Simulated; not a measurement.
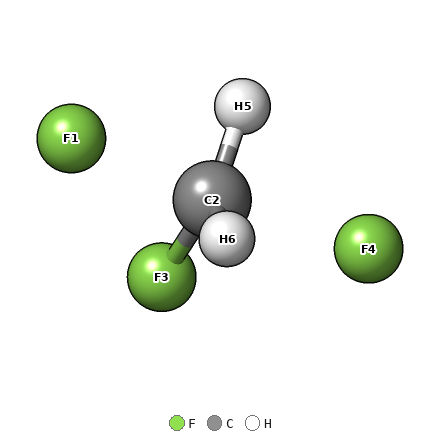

The system is the reacting system CH2F3 (fragments CH₂F₂ + F where the first distance is long, F + CH₂F₂ where the second is long), charge −1; the picture shows the reference structure. 
- Coordinates scanned: (1) distance C2–F4 (bond that forms); (2) distance F1–C2 (bond that breaks).
- Relaxed at each point: all other coordinates.
- Grid: 11 × 11 points. At 1 point there is no value.
- Points are written as (first, second).
- Energies are in kcal/mol, from a guessed transition structure relaxed with its forming and breaking bonds held.
- Energies and slopes of some neighbouring points disagree (a jump in structure or state, or too coarse a mesh). The reference is spin-restricted, so regions where a bond is pulled apart into radicals lie too high.
- All numbers below come from RKS PBE0-D4/def2-SVPD.

Its coordinates:

```xyz
6

F    -1.4105   -0.9782   -0.0951
C    -0.0252   -0.0129    0.0112
F     0.3536   -0.2109   -1.2612
F     1.3437    1.0305    0.3686
H    -0.6445    0.8530    0.2160
H     0.3830   -0.6815    0.7606
```

Range: distance C2–F4 (bond that forms) from 1.224 to 3.024 Å; distance F1–C2 (bond that breaks) from 1.224 to 2.424 Å.

> Predict the map.

The lowest grid point is at (2.586 Å, 1.384 Å), −16.9 kcal/mol from a guessed transition structure relaxed with its forming and breaking bonds held. Some other grid points that lie below all their computed neighbours, which need not make them true minima: (1.465 Å, 1.291 Å) (3.4 kcal/mol higher). The energy also falls towards the edge at (1.325 Å, 2.424 Å) (1.8 kcal/mol above the lowest), where a further well may lie outside the range. The highest grid point, (1.224 Å, 1.606 Å), lies 74.4 kcal/mol above the lowest.

```tsv
second ↓, first →	1.224	1.325	1.465	1.624	1.797	1.981	2.175	2.377	2.586	2.802	3.024
2.424	−6.5	−15.1	−14.6	−7.1	3.5	14.3	24.1	32.5	39.8	46.0	51.3
2.276	1.7	−10.9	−13.2	−7.3	1.8	11.1	19.5	26.9	33.4	39.1	44.0
2.132	7.8	−6.1	−10.3	−6.5	0.4	7.8	14.6	20.7	26.3	31.3	35.7
1.992	16.7	1.0	−5.7	−4.7	−0.5	4.4	9.2	13.9	18.4	22.6	26.5
1.858	28.4	10.4	0.6	−1.8	−0.9	1.0	3.5	6.5	9.9	13.3	16.5
1.729	42.3	21.9	8.4	2.0	−0.9	−2.2	−2.3	−1.1	1.0	3.5	6.1
1.606	57.5	34.9	17.7	7.1	0.1	−4.8	−7.6	−8.2	−7.4	−5.8	−3.7
1.490	−6.2	48.8	28.9	14.2	3.0	−5.5	−11.0	−13.6	−14.1	−13.3	−11.7
1.384	−6.4	–	42.4	24.5	9.3	−2.7	−10.7	−15.0	−16.9	−16.8	−15.5
1.291	−3.1	−12.5	−13.5	39.1	20.6	5.6	−4.7	−13.2	−14.3	−14.2	−13.0
1.224	7.3	−6.1	−6.7	55.2	34.7	17.6	5.7	−6.2	−7.0	−6.5	−5.3
```

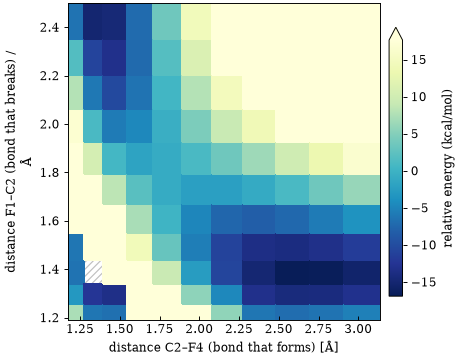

In the figure: one coloured cell a grid point, one colour for all values above the top of the scale, hatched blanks where no value was computed.

The whole map (120 points run) took 23 min on 1 thread of Arm Neoverse V1, with other jobs on the host.
